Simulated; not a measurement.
**PRu3: one candidate structure**

Where does PRu3 go from the start given, Cu3Au (L1_2) type (Pm-3m, No. 221)?

Program: an electronic-structure code. Level of theory: DFT PBE, scalar-relativistic, plane waves, PAW. These are calculated values, not measurements.

2 further runs of the same task are left out: 1 for a known fault of the program, 1 that didn't finish.

**1. The system as given**

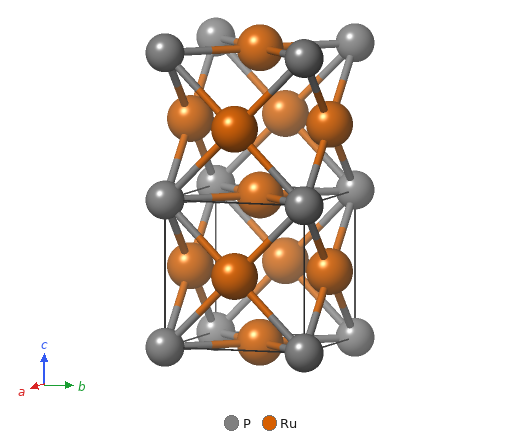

Start, viewed slightly off an axis; phosphorus grey, ruthenium orange. 1×1×2 cells are drawn. Atoms on the faces are drawn again on the opposite ones.

Coordinates:

```
P Ru
1.0
     3.79978    0.00000    0.00000
     0.00000    3.79978    0.00000
     0.00000    0.00000    3.79978
P Ru
1 3
Direct
  0.00000 0.00000 0.00000
  0.00000 0.50000 0.50000
  0.50000 0.00000 0.50000
  0.50000 0.50000 0.00000
```

**2. Probe: one point at the start**

Input file input.yaml:

```yaml
crystal:
  lattice:
    - [3.7997795106, 0.0, 0.0]
    - [0.0, 3.7997795106, 0.0]
    - [0.0, 0.0, 3.7997795106]
  atoms:
    - { symbol: P, position: [0.0, 0.0, 0.0] }
    - { symbol: Ru, position: [0.0, 0.5, 0.5] }
    - { symbol: Ru, position: [0.5, 0.0, 0.5] }
    - { symbol: Ru, position: [0.5, 0.5, 0.0] }
basis:
  ecutwfc: 420
kpoints:
  mp_grid: { grid: [6, 6, 6] }
hamiltonian:
  xc: pbe
scf:
  occupations: { method: gaussian, width: 0.1 }
  lower_state_search: "off"
output:
  forces: true
  stress: true
  eigenvalues: true
```

On the command line:

```bash
$ dft run input.yaml --threads 1 --pin off --max-ram 2560MiB --backend cpu --events-out ev --progress --plain --runs-dir out
```

Standard output, cut to the lines that bear on the results:

```text
[...]
SCF converged after 7 iterations
Free energy (F): -18390.765548 eV
[...]
E sigma→0 (E₀):  -18390.738640 eV
Entropy (-TS):   -0.053816 eV (-13.454 meV/atom)
Fermi energy:    20.341936 eV
[...]
--- Forces (eV/Å), atoms counted from 1 ---
  atom   1  P     -0.00000000     0.00000000     0.00000000
  atom   2  Ru     0.00000000     0.00000000     0.00000000
  atom   3  Ru     0.00000000    -0.00000000     0.00000000
  atom   4  Ru     0.00000000    -0.00000000     0.00000000
[...]
--- Stress (GPa, compression-positive) ---
       -4.980145      -0.000000       0.000000
       -0.000000      -4.980145       0.000000
        0.000000       0.000000      -4.980145
  P = ⅓ Tr σ = -4.9801 GPa (-49.801 kbar)
--- Band table (eV; the first three rows and the last of 20) ---
[...]
```

Wall time 1 s (1 thread of Intel Xeon 6975P-C (Granite Rapids), shared host); peak memory 0.35 GiB.

From the probe: pressure -5.0 GPa, largest force 0.00 eV/Å, gap on this mesh none (metal). With stress or forces this large, a rough relaxation on a coarse mesh goes ahead of the careful one.

**3. A loose first relaxation**

input.yaml: that of step 2 with these lines changed.

```diff
@@ -13,3 +13,3 @@
 kpoints:
-  mp_grid: { grid: [6, 6, 6] }
+  mp_grid: { grid: [4, 4, 4] }
 hamiltonian:
@@ -23 +23,6 @@
   eigenvalues: true
+relax:
+  adjacent_minimum: "off"
+  f_tol: 0.04
+  max_steps: 70
+  cell: { stress_tol: 0.4 }
```

On the command line:

```bash
$ dft run input.yaml --threads 1 --pin off --max-ram 2560MiB --backend cpu --events-out ev --progress --plain --runs-dir out
```

Standard output:

```text
Warning: RAYON_NUM_THREADS=1 ignored (pool sized by the plan → 1); use --threads N
Engine: dft, x86_64-unknown-linux-gnu
Pseudopotentials: kind: paw
Pseudopotential: P, paw, valence charge 5, recommended cutoff 420 eV (normal), P.paw
Pseudopotential: Ru, paw, valence charge 16, recommended cutoff 420 eV (normal), Ru.paw
Functional definition: PBE
  parameter kappa = 0.804
  parameter beta = 0.06672455060314922
  exchange = pbe_x(kappa = kappa, mu = beta*pi^2/3)
  correlation = pbe_c(beta = beta)
Crystal: 4 atoms, lattice volume = 54.862 Å³
Basis set: ecut = 420 eV, 1045 PW (Γ), exchange–correlation on 54×54×54 points (8 copies of the dense FFT grid, shifted against one another)
Bands: 32, of which v1, the nominal top of the filled ones, is band 27 counted from 1 (26 counted from 0)
Symmetry: 48 space group operations
Space group: Pm-3m (ITA 221), of the structure as read, at distance tolerance 3.8e-5 Å
k-points: 10 of 64
Non-local potential: P, projectors of the file, l = 0: 2, l = 1: 2, l = 2: 2
Non-local potential: Ru, projectors of the file, l = 0: 3, l = 1: 2, l = 2: 2, l = 3: 1
PAW form: soft (Blöchl's): semilocal exchange-correlation on the pseudo side does not see the compensation charge
PAW one-centre angular grid: P, 110 points (default); XC on 64 Gauss nodes
PAW one-centre angular grid: Ru, 590 points (default); XC on 64 Gauss nodes
Initial density: superposition of atomic densities (neutral atoms: chi_scale 0, normalization atom), corrected by the library's trained network
Initial wavefunctions: pseudopotential atomic-orbital guess
Functional: x = pbe(κ = 0.804, μ = 0.2195149727645171), c = pbe(β = 0.06672455060314922)
SCF iter   1: F=—  HF=-18390.796629 eV  |F-HF|=—  |Δ(HF+E_count)|=         —  Δρ=5.46e-3  dr2=5.50e-3  ethr=1.77e-3  ⟨swp⟩=5.0  Hψ=1268  notcnv=0
preconditioner: auto → Kerker (q_TF=auto, 2.713 Å⁻¹)  [metal: Δε(μ)=0.027 eV  Ē_g=5.367 eV  σ=0.100 eV  W_gap=0.15  n_scr=18 (ndim 8)  ℏωp=27.0 eV  f_vac=0.000  D(μ)=8.22/eV (n_scr^D=122)]
SCF iter   2: F=—  HF=-18390.797291 eV  |F-HF|=—  |Δ(HF+E_count)|=   6.62e-4  Δρ=2.94e-3  dr2=1.93e-3  ethr=1.04e-5  ⟨swp⟩=2.1  Hψ=481  notcnv=0
SCF iter   3: F=—  HF=-18390.797532 eV  |F-HF|=—  |Δ(HF+E_count)|=   2.41e-4  Δρ=2.65e-4  dr2=3.68e-5  ethr=3.65e-6  ⟨swp⟩=2.0  Hψ=432  notcnv=0
SCF iter   4: F=—  HF=-18390.797484 eV  |F-HF|=—  |Δ(HF+E_count)|=   4.85e-5  Δρ=8.57e-5  dr2=2.76e-6  ethr=6.94e-8  ⟨swp⟩=2.2  Hψ=473  notcnv=0
SCF iter   5: F=—  HF=-18390.797483 eV  |F-HF|=—  |Δ(HF+E_count)|=   5.01e-7  Δρ=1.59e-5  dr2=1.16e-7  ethr=5.21e-9  ⟨swp⟩=2.0  Hψ=511  notcnv=0
SCF iter   6: F=-18390.797483 eV  HF=-18390.797483 eV  |F-HF|=4.64e-9  |Δ(HF+E_count)|=   1.20e-8  Δρ=4.85e-6  dr2=1.18e-8  ethr=1.89e-10  ⟨swp⟩=4.8  Hψ=1063  notcnv=0
SCF 1 converged in 6 iterations: F = -18390.797483 eV  dr2 = 1.18e-8
relax step   1: F+E_penalty+E_count = -18390.79748298 eV  Δ(F+E_penalty+E_count) = +0.000e0 eV  max|allowed force component| = 4.815e-29 eV/Å  Δτ_max = 0.0000 Å  P = -5.468 GPa  Ω = 54.862 Å³  (6 SCF iters, dr2 threshold 1.00e-7 eV, accepted)
Crystal: 4 atoms, lattice volume = 52.833 Å³
Basis set: ecut = 420 eV, 1021 PW (Γ), exchange–correlation on 54×54×54 points (8 copies of the dense FFT grid, shifted against one another)
Initial density: handed on by an earlier stage of this run
Initial wavefunctions: those handed on with the density
iter 1 solved again at ethr=1.18e-5 eV; its pass at ethr=3.10e-3 eV (dr2=6.23e-3 eV) is discarded
SCF iter   1: F=—  HF=-18390.811036 eV  |F-HF|=—  |Δ(HF+E_count)|=         —  Δρ=3.12e-3  dr2=6.07e-3  ethr=1.18e-5  ⟨swp⟩=2.0  Hψ=1490  notcnv=0
preconditioner: auto → Kerker (q_TF=auto, 2.730 Å⁻¹)  [metal: Δε(μ)=0.049 eV  Ē_g=5.634 eV  σ=0.100 eV  W_gap=0.27  n_scr=18 (ndim 8)  ℏωp=27.5 eV  f_vac=0.000  D(μ)=7.40/eV (n_scr^D=122)]
SCF iter   2: F=—  HF=-18390.809997 eV  |F-HF|=—  |Δ(HF+E_count)|=   1.04e-3  Δρ=1.62e-3  dr2=1.63e-3  ethr=1.14e-5  ⟨swp⟩=1.1  Hψ=321  notcnv=0
SCF iter   3: F=—  HF=-18390.809709 eV  |F-HF|=—  |Δ(HF+E_count)|=   2.89e-4  Δρ=3.05e-4  dr2=3.60e-5  ethr=3.07e-6  ⟨swp⟩=2.0  Hψ=440  notcnv=0
SCF iter   4: F=—  HF=-18390.809675 eV  |F-HF|=—  |Δ(HF+E_count)|=   3.34e-5  Δρ=4.27e-5  dr2=8.06e-7  ethr=6.80e-8  ⟨swp⟩=2.8  Hψ=547  notcnv=0
iter 5 did not close the SCF: its close was put off for the readings that it lacked (scf_convergence_deferred on its scf_iter line)
SCF iter   5: F=-18390.809676 eV  HF=-18390.809676 eV  |F-HF|=1.08e-9  |Δ(HF+E_count)|=   5.55e-8  Δρ=9.81e-6  dr2=2.56e-8  ethr=1.52e-9  ⟨swp⟩=2.3  Hψ=543  notcnv=0
SCF iter   6: F=-18390.809676 eV  HF=-18390.809676 eV  |F-HF|=1.35e-10  |Δ(HF+E_count)|=   2.32e-9  Δρ=1.70e-6  dr2=9.63e-10  ethr=4.84e-11  ⟨swp⟩=2.0  Hψ=910  notcnv=0
SCF 2 converged in 6 iterations: F = -18390.809676 eV  dr2 = 9.63e-10
relax step   2: F+E_penalty+E_count = -18390.80967555 eV  Δ(F+E_penalty+E_count) = -1.219e-2 eV  max|allowed force component| = 1.198e-29 eV/Å  Δτ_max = 0.0000 Å  P = +4.025 GPa  Ω = 52.833 Å³  energy of the carried Pulay correction = +7.413e-4 eV  (6 SCF iters, dr2 threshold 4.00e-7 eV, accepted)
Crystal: 4 atoms, lattice volume = 53.675 Å³
iter 1 solved again at ethr=1.99e-6 eV; its pass at ethr=3.10e-3 eV (dr2=1.06e-3 eV) is discarded
SCF iter   1: F=—  HF=-18390.819561 eV  |F-HF|=—  |Δ(HF+E_count)|=         —  Δρ=1.31e-3  dr2=1.12e-3  ethr=1.99e-6  ⟨swp⟩=2.0  Hψ=1437  notcnv=0
preconditioner: auto → Kerker (q_TF=auto, 2.723 Å⁻¹)  [metal: Δε(μ)=0.040 eV  Ē_g=5.519 eV  σ=0.100 eV  W_gap=0.22  n_scr=18 (ndim 8)  ℏωp=27.3 eV  f_vac=0.000  D(μ)=7.68/eV (n_scr^D=122)]
SCF iter   2: F=—  HF=-18390.819376 eV  |F-HF|=—  |Δ(HF+E_count)|=   1.85e-4  Δρ=6.85e-4  dr2=3.11e-4  ethr=1.99e-6  ⟨swp⟩=1.1  Hψ=321  notcnv=0
SCF iter   3: F=—  HF=-18390.819294 eV  |F-HF|=—  |Δ(HF+E_count)|=   8.26e-5  Δρ=1.27e-4  dr2=6.38e-6  ethr=5.87e-7  ⟨swp⟩=2.0  Hψ=440  notcnv=0
iter 4 did not close the SCF: its close was put off for the readings that it lacked (scf_convergence_deferred on its scf_iter line)
SCF iter   4: F=-18390.819293 eV  HF=-18390.819293 eV  |F-HF|=1.12e-7  |Δ(HF+E_count)|=   7.84e-7  Δρ=2.09e-5  dr2=2.25e-7  ethr=1.20e-8  ⟨swp⟩=3.0  Hψ=582  notcnv=0
iter 5 did not close the SCF: its close was put off for the readings that it lacked (scf_convergence_deferred on its scf_iter line)
SCF iter   5: F=-18390.819293 eV  HF=-18390.819293 eV  |F-HF|=3.93e-10  |Δ(HF+E_count)|=   6.57e-9  Δρ=5.23e-6  dr2=7.19e-9  ethr=4.25e-10  ⟨swp⟩=2.2  Hψ=488  notcnv=0
SCF iter   6: F=-18390.819293 eV  HF=-18390.819293 eV  |F-HF|=5.46e-11  |Δ(HF+E_count)|=  4.29e-10  Δρ=9.10e-7  dr2=2.91e-10  ethr=1.36e-11  ⟨swp⟩=1.6  Hψ=886  notcnv=0
SCF 3 converged in 6 iterations: F = -18390.819293 eV  dr2 = 2.91e-10
relax step   3: F+E_penalty+E_count = -18390.81929291 eV  Δ(F+E_penalty+E_count) = -9.617e-3 eV  max|allowed force component| = 4.181e-29 eV/Å  Δτ_max = 0.0000 Å  P = -0.180 GPa  Ω = 53.675 Å³  energy of the carried Pulay correction = +4.304e-4 eV  (6 SCF iters, dr2 threshold 4.00e-7 eV, accepted)
Initial wavefunctions: pseudopotential atomic-orbital guess (no wavefunctions were taken with the density)
iter 1 solved again at ethr=5.92e-8 eV; its pass at ethr=3.10e-3 eV (dr2=3.14e-5 eV) is discarded
SCF iter   1: F=—  HF=-18390.818878 eV  |F-HF|=—  |Δ(HF+E_count)|=         —  Δρ=5.89e-5  dr2=3.08e-7  ethr=5.92e-8  ⟨swp⟩=3.0  Hψ=2169  notcnv=0
preconditioner: auto → Kerker (q_TF=auto, 2.723 Å⁻¹)  [metal: Δε(μ)=0.040 eV  Ē_g=5.521 eV  σ=0.100 eV  W_gap=0.22  n_scr=18 (ndim 8)  ℏωp=27.3 eV  f_vac=0.000  D(μ)=7.66/eV (n_scr^D=122)]
SCF iter   2: F=—  HF=-18390.818843 eV  |F-HF|=—  |Δ(HF+E_count)|=   3.55e-5  Δρ=3.07e-5  dr2=7.61e-8  ethr=5.80e-10  ⟨swp⟩=2.5  Hψ=582  notcnv=0
iter 3 did not close the SCF: its close was put off for the readings that it lacked (scf_convergence_deferred on its scf_iter line)
SCF iter   3: F=-18390.818843 eV  HF=-18390.818843 eV  |F-HF|=8.37e-11  |Δ(HF+E_count)|=   2.74e-8  Δρ=2.24e-6  dr2=6.46e-10  ethr=1.44e-10  ⟨swp⟩=2.1  Hψ=581  notcnv=0
iter 4 did not close the SCF: its close was put off for the readings that it lacked (scf_convergence_deferred on its scf_iter line)
SCF iter   4: F=-18390.818843 eV  HF=-18390.818843 eV  |F-HF|=3.64e-12  |Δ(HF+E_count)|=  2.98e-10  Δρ=1.79e-7  dr2=8.02e-12  ethr=1.22e-12  ⟨swp⟩=2.0  Hψ=491  notcnv=0
iter 5 did not close the SCF: its close was put off for the readings that it lacked (scf_convergence_deferred on its scf_iter line)
SCF iter   5: F=-18390.818843 eV  HF=-18390.818843 eV  |F-HF|=1.09e-11  |Δ(HF+E_count)|=  3.64e-12  Δρ=5.51e-8  dr2=7.01e-13  ethr=1.00e-12  ⟨swp⟩=1.0  Hψ=320  notcnv=0
iter 6 did not close the SCF: its close was put off for the readings that it lacked (scf_convergence_deferred on its scf_iter line)
SCF iter   6: F=-18390.818843 eV  HF=-18390.818843 eV  |F-HF|=3.64e-12  |Δ(HF+E_count)|=  3.64e-12  Δρ=1.27e-8  dr2=2.72e-14  ethr=1.00e-12  ⟨swp⟩=1.0  Hψ=320  notcnv=0
SCF iter   7: F=-18390.818843 eV  HF=-18390.818843 eV  |F-HF|=0.00e0  |Δ(HF+E_count)|=    0.00e0  Δρ=3.71e-9  dr2=7.18e-15  ethr=1.00e-12  ⟨swp⟩=2.0  Hψ=706  notcnv=0
SCF 4 converged in 7 iterations: F = -18390.818843 eV  dr2 = 7.18e-15
relax step   4: F+E_penalty+E_count = -18390.81884290 eV  Δ(F+E_penalty+E_count) = +4.500e-4 eV  max|allowed force component| = 1.683e-29 eV/Å  Δτ_max = 0.0000 Å  P = -0.171 GPa  Ω = 53.675 Å³  stress off target by 1.71e-1 GPa  SCF on the basis re-selected at this cell (its energy is not comparable with the rows above)  (7 SCF iters)
basis re-selected at this cell: Δ(F+E_penalty+E_count) = +4.500e-4 eV, ΔP = +0.009 GPa vs the last step (what re-selecting the basis moved, of the pressure what is left beyond the Pulay correction that the steps carried, after the strain that the cell walked since its last selection, with what the two solves' SCF thresholds leave and, on support functions, any second-order correction that the steps lacked; it is no measure of the basis error at this ecutwfc). This SCF's stress stands 1.71e-1 GPa from its target on what of the cell is left free (relax.cell.stress_tol is 4.00e-1 GPa) and its largest allowed force component is 1.68e-29 eV/Å (relax.f_tol is 4.00e-2 eV/Å): within both
SCF converged after 7 iterations
Free energy (F): -18390.818843 eV
Harris-Foulkes:  -18390.818843 eV  (|F-HF|=0.00e0)
Internal energy: -18390.780539 eV  (E = F + TS)
E sigma→0 (E₀):  -18390.799691 eV
Entropy (-TS):   -0.038304 eV (-9.576 meV/atom)
Fermi energy:    20.954198 eV
--- Per-component energies (eV) ---
  E_band       = -198.173598
  E_kinetic    = 1621.715337
  E_local      = -4480.072387  (includes V_loc(G=0)·N_el)
  E_nonlocal   = 1067.135673
  E_hartree    = 1524.837459
  E_xc         = -634.478404
  E_vxc        = -780.410773  (∫ρ·V_xc dr)
  E_paw        = -10953.976132  (= ΣΔE_a)
  E_vpaw       = -676.215777  (= ΣTr[D̂ρ^β])
  E_aug_tail   = -0.000596  (compensation charges beyond the density's cutoff)
  E_ewald      = -6535.941491
  E_smearing   = -0.038304  (= −TS)
  E_closure    = -0.000000  (closes the sum)
  Σ components = -18390.818843   (vs F -18390.818843, Δ=0.00e0)
--- Forces (eV/Å), atoms counted from 1 ---
  atom   1  P      0.00000000    -0.00000000    -0.00000000
  atom   2  Ru     0.00000000    -0.00000000    -0.00000000
  atom   3  Ru     0.00000000     0.00000000    -0.00000000
  atom   4  Ru    -0.00000000     0.00000000     0.00000000
  max |Σ_I F_I| component: 3.00e-29 eV/Å
--- Stress (GPa, compression-positive) ---
       -0.170560       0.000000       0.000000
        0.000000      -0.170560       0.000000
        0.000000       0.000000      -0.170560
  P = ⅓ Tr σ = -0.1706 GPa (-1.706 kbar)
--- Band table (eV; the first three rows and the last of 10) ---
  k-point 0: bands = ["-51.7248", "-51.5321", "-51.5321", "-22.0471", "-22.0471", "-22.0471", "-21.5652", "-21.5652", "-21.5652", "-21.2950", "-21.2950", "-21.2950", "7.9373", "14.2689", "15.8593", "15.8593", "15.9122", "15.9122", "15.9122", "18.5189", "18.5189", "18.5189", "19.8427", "19.8427", "19.8427", "21.7043", "21.7043", "22.8832", "22.9478", "23.4696", "23.4696", "23.4696"]
  k-point 1: bands = ["-51.7003", "-51.5567", "-51.5319", "-21.9875", "-21.9875", "-21.9477", "-21.5883", "-21.5883", "-21.5727", "-21.4154", "-21.3354", "-21.3354", "8.4616", "14.6042", "15.0417", "15.8643", "15.8643", "16.1837", "16.5762", "18.0808", "18.0808", "18.3361", "19.3642", "20.9427", "21.0521", "21.0521", "21.6766", "22.1238", "22.6472", "22.6472", "23.4720", "24.1438"]
  k-point 2: bands = ["-51.6607", "-51.5965", "-51.5316", "-21.9067", "-21.9067", "-21.7171", "-21.6667", "-21.6346", "-21.6346", "-21.5801", "-21.3737", "-21.3737", "9.1914", "13.3241", "15.6912", "15.6912", "15.8606", "16.5515", "17.6929", "18.6471", "18.6471", "18.7997", "18.8799", "19.8341", "20.0322", "20.0322", "20.6632", "21.9087", "23.2470", "23.4743", "24.0062", "24.0062"]
  k-point 9: bands = ["-51.5952", "-51.5952", "-51.5952", "-22.3076", "-21.9737", "-21.9737", "-21.9737", "-21.3303", "-21.3303", "-21.3089", "-21.3089", "-21.3089", "9.0709", "15.7383", "15.7383", "15.7383", "16.7684", "16.7684", "16.7684", "18.3517", "18.3517", "18.3517", "19.7505", "19.7505", "19.7505", "20.6169", "20.6169", "21.1414", "22.0894", "22.9324", "22.9324", "22.9324"]
--- Relaxed structure (3 steps of the walk, 3 accepted, 1 SCFs on fresh bases) ---
  F+E_penalty+E_count = -18390.81884290 eV   max|allowed force component| = 1.683e-29 eV/Å   (the final SCF, on the basis selected at the relaxed cell)
  cell:  # Å, volume = 53.6750 Å³
    - [3.772164003920165, -1.043212053209753e-34, 0.0]
    - [-1.043212053209753e-34, 3.772164003920165, 0.0]
    - [0.0, 0.0, 3.772164003920165]
  atoms:
    - { symbol: P, position: [4.223775658134724e-36, -2.3098773130286984e-37, -1.583915871810144e-36] }
    - { symbol: Ru, position: [-1.2671326974463596e-35, 0.49999999999999994, 0.49999999999999994] }
    - { symbol: Ru, position: [0.49999999999999994, 3.2998247329635583e-38, 0.49999999999999994] }
    - { symbol: Ru, position: [0.49999999999999994, 0.49999999999999994, -1.5839158718034218e-36] }
```

It took 2.8 s on 1 thread of Intel Xeon 6975P-C (Granite Rapids), shared host; peak memory 0.34 GiB.

Relaxation path:

| step | E - E(step 1) (eV/cell) | largest force component (eV/Å) | pressure (GPa) | volume (Å³) |
| --- | --- | --- | --- | --- |
| 1 | 0.0000 | 0.0000 | -5.47 | 54.86 |
| 2 | -0.0122 | 0.0000 | 4.02 | 52.83 |
| 3 | -0.0218 | 0.0000 | -0.18 | 53.67 |
| 4 | -0.0214 | 0.0000 | -0.17 | 53.67 |

Step 1 is the start. Step 4 repeats the geometry before it on a plane-wave basis chosen anew for that cell, so its energy need not be comparable with the rows above.

|  | before | after | change |
| --- | --- | --- | --- |
| a (Å) | 3.800 | 3.772 | -0.7 % |
| b (Å) | 3.800 | 3.772 | -0.7 % |
| c (Å) | 3.800 | 3.772 | -0.7 % |
| volume (Å³/atom) | 13.72 | 13.42 | -2.2 % |
| shortest distance (Å) | 2.687 | 2.667 | -0.7 % |
| space group (0.01 Å) | Pm-3m | Pm-3m | same |

The run keeps the 48 symmetry operations of the start, so it could not have lowered the symmetry.

**4. Full relaxation**

Input file input.yaml:

```yaml
crystal:
  lattice:
    - [3.7721640039, 0.0, 0.0]
    - [0.0, 3.7721640039, 0.0]
    - [0.0, 0.0, 3.7721640039]
  atoms:
    - { symbol: P, position: [0.0, 0.0, 0.0] }
    - { symbol: Ru, position: [0.0, 0.5, 0.5] }
    - { symbol: Ru, position: [0.5, 0.0, 0.5] }
    - { symbol: Ru, position: [0.5, 0.5, 0.0] }
basis:
  ecutwfc: 420
kpoints:
  mp_grid: { grid: [12, 12, 12] }
hamiltonian:
  xc: pbe
scf:
  occupations: { method: gaussian, width: 0.1 }
output:
  forces: true
  stress: true
  eigenvalues: true
  write_density: true
  write_potential: true
  elf: true
  volumetric_format: npy
relax:
  adjacent_minimum: "off"
  f_tol: 0.01
  max_steps: 80
  cell: { stress_tol: 0.05 }
```

On the command line:

```bash
$ dft run input.yaml --threads 1 --pin off --max-ram 2560MiB --backend cpu --events-out ev --progress --plain --runs-dir out
```

Standard output, cut to the lines that bear on the results:

```text
Warning: RAYON_NUM_THREADS=1 ignored (pool sized by the plan → 1); use --threads N
[...]
[... 4 set-up lines as earlier in the session ...]
[...]
Crystal: 4 atoms, lattice volume = 53.675 Å³
[...]
--- Relaxed structure (1 steps of the walk, 1 accepted, 1 SCFs on fresh bases) ---
  F+E_penalty+E_count = -18390.80735605 eV   max|allowed force component| = 4.682e-29 eV/Å   (the final SCF, on the basis selected at the relaxed cell)
  cell:  # Å, volume = 53.6750 Å³
    - [3.7721640039, 0.0, 0.0]
    - [0.0, 3.7721640039, 0.0]
    - [0.0, 0.0, 3.7721640039]
  atoms:
    - { symbol: P, position: [0.0, 0.0, 0.0] }
    - { symbol: Ru, position: [0.0, 0.5, 0.5] }
    - { symbol: Ru, position: [0.5, 0.0, 0.5] }
    - { symbol: Ru, position: [0.5, 0.5, 0.0] }
```

It took 8.6 s on 1 thread of Intel Xeon 6975P-C (Granite Rapids), shared host; peak memory 0.44 GiB.

Relaxation path:

```
step  E - E(step 1) (eV/cell)  largest force component (eV/Å)  pressure (GPa)  volume (Å³)
   1                   0.0000                          0.0000           -0.01        53.67
   2                   0.0000                          0.0000           -0.01        53.67
```

Step 1 is the start. Step 2 repeats the geometry before it on a plane-wave basis chosen anew for that cell, so its energy need not be comparable with the rows above.

|  | before | after | change |
| --- | --- | --- | --- |
| a (Å) | 3.772 | 3.772 | 0.0 % |
| b (Å) | 3.772 | 3.772 | 0.0 % |
| c (Å) | 3.772 | 3.772 | 0.0 % |
| volume (Å³/atom) | 13.42 | 13.42 | 0.0 % |
| shortest distance (Å) | 2.667 | 2.667 | 0.0 % |
| space group (0.01 Å) | Pm-3m | Pm-3m | same |

The run keeps the 48 symmetry operations of the start, so it could not have lowered the symmetry.

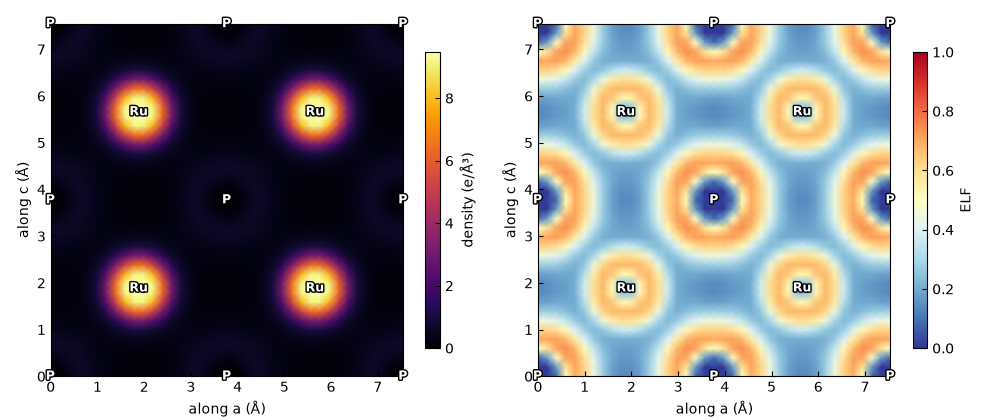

Density (left) and ELF (right) in a lattice plane of the grid's cell (edges 3.77 and 3.77 Å, at 0.000 of the third edge), which holds P and Ru. Only atoms in the plane are labelled. Both are smooth fields of the valence electrons: close to the nuclei they are not physical.

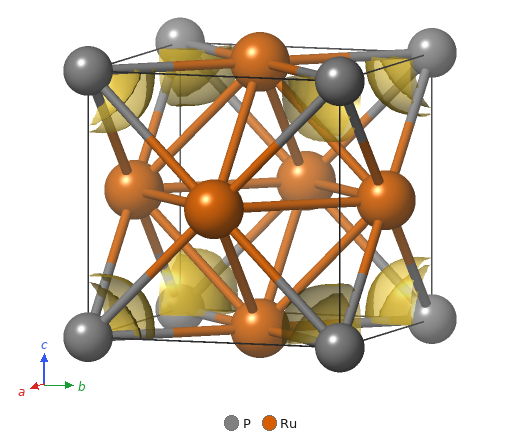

Surface of ELF = 0.69, drawn in one cell.

Outside the cores ELF peaks at 0.75 in the shell around P, 0.8 Å from P.

(Part 1 of 2 ends here.)
